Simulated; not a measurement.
# One crystal, many levels of theory: WS2/WSe2 (heterobilayer), part 2 of 2

Which level of theory is worth its cost for the gap of WS2/WSe2 (heterobilayer)?

Density functionals, hybrids and G0W0, plane waves, PAW. Known limits of the many-body steps: not at the basis limit; coarse mesh for a sheet; no spin-orbit coupling.

So far. Step 3 (PBE+SOC on the 9×9×1 mesh): The gap stands −0.21 eV against PBE, and the valence top moves to (0.333, 0.333, 0.000). Step 4 (HSE06 on the 9×9×1 mesh): The gap stands +0.43 eV against PBE.

In doubt: masses and optical values from hybrid runs of this build are listed as unsure (step 6), which bears on the screening that GW takes from such a start.

### 5. G0W0@PBE, 9×9×1 mesh, 732 empty bands, screening to 90 eV

G0W0 replaces the xc potential by the self-energy, built once from these orbitals. Only a window of levels is corrected, while the sums run over the empty bands that the input names.

This step: G0W0 on PBE, plane waves, PAW.

input.yaml reads:

```yaml
crystal:
  lattice:
    - [3.2186971181, 0.0, 0.0]
    - [-1.6093485591, 2.7874734714, 0.0]
    - [0.0, 0.0, 42.1]
  atoms:
    - { symbol: W, position: [0.3333333333, 0.6666666667, 0.424600387] }
    - { symbol: S, position: [0.6666666667, 0.3333333333, 0.4614592014] }
    - { symbol: S, position: [0.6666666667, 0.3333333333, 0.3876700967] }
    - { symbol: W, position: [0.6666666667, 0.3333333333, 0.571715632] }
    - { symbol: Se, position: [0.0, 0.0, 0.6123299033] }
    - { symbol: Se, position: [0.0, 0.0, 0.5311489158] }
  periodic: [true, true, false]
kpoints:
  mp_grid: { grid: [9, 9, 1] }
hamiltonian:
  xc: pbe
scf:
  occupations: { method: fixed }
  convergence: { dr2_threshold: 1.0e-10 }
gw:
  n_empty_bands: 732
  ecut_chi: 90.0
  qp_bands: [v2, c2]
  qp_kpoints: band_edges
  screening: { model: contour_deformation }
```

Launch:

```
$ dft run input.yaml --threads 3 --pin off --max-ram 92160MiB --backend cuda --events-out ev --progress --plain --runs-dir out --devices 1 --max-vram 13GiB  # rebuilt from the run's record
```

Numbers of over 12 decimals in the logs are rounded to 6 here.

The program printed:

```text
GPUs: using 1 of 1 available (devices: 1).
[...]
GPU FFT provider: cuFFT
GPU libraries: cuBLAS 13.8.2, cuFFT 12.4.0, cuSOLVER 12.3.4
Crystal: 6 atoms, lattice volume = 377.723 Å³
Basis set: ecut = 420 eV, 7497 PW (Γ)
Bands: 44, of which v1, the nominal top of the filled ones, is band 36 counted from 1 (35 counted from 0)
Symmetry: 6 space group operations
[...]
k-points: 12 of 81 (time reversal used)
[...]
1    38     -2.9604   -13.7905    -4.0288   -18.3106  0.7422    -2.4633    -2.4691  root
[...]
11    35     -5.6903   -18.8602     0.3837   -18.2948  0.7427    -5.8725    -5.8720  root
    11    36     -5.0813   -18.3627     0.4559   -17.6795  0.7453    -5.3094    -5.3086  root
    11    37     -4.0344   -15.7805    -3.4850   -19.7042  0.7421    -3.5921    -3.5957  root
    11    38     -3.1134   -15.7520    -3.8047   -19.9700  0.7395    -2.6966    -2.7001  root
[key lines of the parts left out:]
SCF converged after 14 iterations
Free energy (F): -33515.924547 eV
Fermi energy:    -5.049129 eV
```

Run time: 3 min. Hardware: 1 × NVIDIA H100 80GB HBM3 (shared by 6 runs) with 3 threads of AMD EPYC 7R13 (Zen 3), shared host; peak memory 3.7 GiB.

Numbers from this step:

- bands summed: 768
- plane waves in the screening matrix: 791
- G0W0 gap on the mesh: 1.652 eV
- k of the valence top: 0, 0, 0
- k of the conduction bottom: 0.3333, 0.3333, 0
- starting gap on the mesh: 1.015 eV
- least direct G0W0 gap on the computed points: 1.713 eV

The gap on the mesh goes from 1.01 eV to 1.65 eV, a correction of +0.64 eV. Between the two edge states, bare exchange in place of the xc potential would open the gap by 4.70 eV, and correlation takes back 4.06 eV.

### 6. G0W0@HSE06, 9×9×1 mesh, 340 empty bands, screening to 54 eV

The same correction from a different start measures what one shot leaves open. Bands and cutoff are not those of the step before, so part of the change comes from them.

This step: G0W0 on HSE06, plane waves, PAW.

Changes to input.yaml since step 5:

```diff
@@ -16,9 +16,8 @@
 hamiltonian:
-  xc: pbe
+  xc: hse06
 scf:
   occupations: { method: fixed }
-  convergence: { dr2_threshold: 1.0e-10 }
 gw:
-  n_empty_bands: 732
-  ecut_chi: 90.0
+  n_empty_bands: 340
+  ecut_chi: 54
   qp_bands: [v2, c2]
```

The program printed:

```text
GPUs: using 1 of 1 available (devices: 1).
[...]
GPU FFT provider: cuFFT
GPU libraries: cuBLAS 13.8.2, cuFFT 12.4.0, cuSOLVER 12.3.4
Crystal: 6 atoms, lattice volume = 377.723 Å³
Basis set: ecut = 420 eV, 7497 PW (Γ)
Bands: 44, of which v1, the nominal top of the filled ones, is band 36 counted from 1 (35 counted from 0)
Symmetry: 6 space group operations
[...]
k-points: 12 of 81 (time reversal used)
[...]
1    37     -2.7930   -13.1894    -3.4656   -17.1859  0.7694    -2.2569    -2.2622  root
     1    38     -2.6813   -13.5265    -3.7324   -17.8192  0.7757    -2.1155    -2.1209  root
[...]
11    35     -6.1052   -18.7200     0.5704   -18.3941  0.7749    -5.8613    -5.8607  root
    11    36     -5.4549   -18.2414     0.6534   -17.8087  0.7759    -5.2348    -5.2342  root
    11    37     -4.0016   -15.6425    -3.0808   -19.3466  0.7746    -3.3728    -3.3783  root
    11    38     -2.9634   -15.5721    -3.3932   -19.5253  0.7715    -2.3986    -2.4034  root
[key lines of the parts left out:]
Free energy (F): -33521.931336 eV
Fermi energy:    -5.442578 eV
```

Run time: 2.9 min. Hardware: 1 × NVIDIA H100 80GB HBM3 (shared by 6 runs) with 3 threads; peak memory 3.2 GiB; 3.7 min of CPU time.

This step gave:

```
bands summed                                 : 376
plane waves in the screening matrix          : 297
G0W0 gap on the mesh                         : 1.788 eV
k of the valence top                         : 0, 0, 0
k of the conduction bottom                   : 0.3333, 0.3333, 0
starting gap on the mesh                     : 1.441 eV
least direct G0W0 gap on the computed points : 1.856 eV
```

Against the run with 9×9×1 mesh, 732 empty bands, screening to 90 eV on PBE, the gap moves by +0.14 eV, while the start moved by +0.43 eV.

### 7. All levels together

Times are wall times on 1 × NVIDIA H100 80GB HBM3 (shared by 6 runs) with 3 threads of AMD EPYC 7R13 (Zen 3), shared host, good to a factor of about two. G0W0 rows are gaps on the mesh, lowered by the amount that the mesh misses the start's edges, a rough step that assumes the same correction there, and left as they are where G0W0 moved an edge. Each GW time includes its own self-consistent start, and the row with a band path holds that path's cost.

```csv
level,mesh,"empty bands, cutoff",gap (eV),least direct gap (eV),time
PBE,9×9×1,-,1.01,1.05,10 s
PBE+SOC,9×9×1,-,0.80,0.80,6.5 s
HSE06,9×9×1,-,1.44,1.45,43 s
G0W0@PBE,9×9×1,"732, 90 eV",1.65,-,3 min
G0W0@HSE06,9×9×1,"340, 54 eV",1.79,-,2.9 min
```

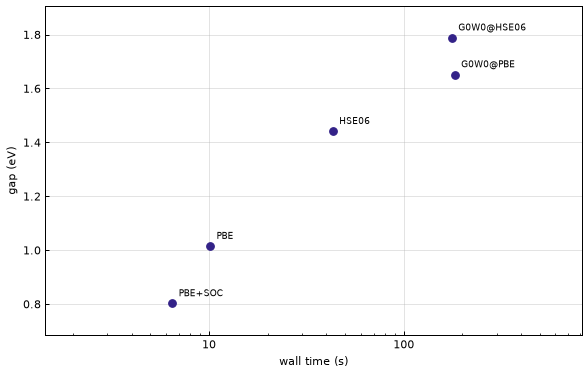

Gap against wall time for each level.

### 8. Outcome

| Quantity | Value |
| --- | --- |
| PBE | 1.01 eV |
| PBE+SOC | 0.80 eV |
| HSE06 | 1.44 eV |
| G0W0@PBE | 1.65 eV (768 bands) |
| G0W0@HSE06 | 1.79 eV (376 bands) |
| how G0W0 is read | gap on the mesh, lowered by the amount that the mesh misses the start's edges, a rough step that assumes the same correction there |
| known limits | not at the basis limit; coarse mesh for a sheet; no spin-orbit coupling |

What this shows: The lowest rung within 0.25 eV of G0W0@PBE is HSE06 (1.44 eV). Of the functionals, HSE06 lies nearest G0W0@PBE (−0.21 eV), at 0.24 times its time. The G0W0 values span 0.14 eV over their starting points, which themselves span 0.43 eV; the highest and lowest are at different counts of bands, so the spread is not like for like. Spin-orbit coupling changes the PBE gap by −0.21 eV; only rows marked SOC hold it. The G0W0 rows differ in bands and cutoff, so their differences hold a basis part of either sign. Bands and cutoff are finite, so the gap is not at the basis limit. The miss can reach some tenths of an eV and take either sign; the mesh is an error of its own. The mesh in the plane is coarse for a sheet; gap and any exciton binding can still move on denser ones.

[Paths, hosts, dates, memory and timing lines, banners, echoed tables and standing remarks are left out of the program output.]

[Logs are printed without paths, hosts, clocks, repeated set-up lines and the standing remarks that a program may print on its own settings, such as how far it seeks lower states.]

[Runs of the session that timed out or met a known fault of the program may be left out.]

[Cells called generated may have been cut or substituted from an entry of the Crystallography Open Database or the Materials Project.]

[Hosts, paths, dates, database ids (printed as entryN), source tags and the programs' standing remarks are cut or masked in the printed files.]
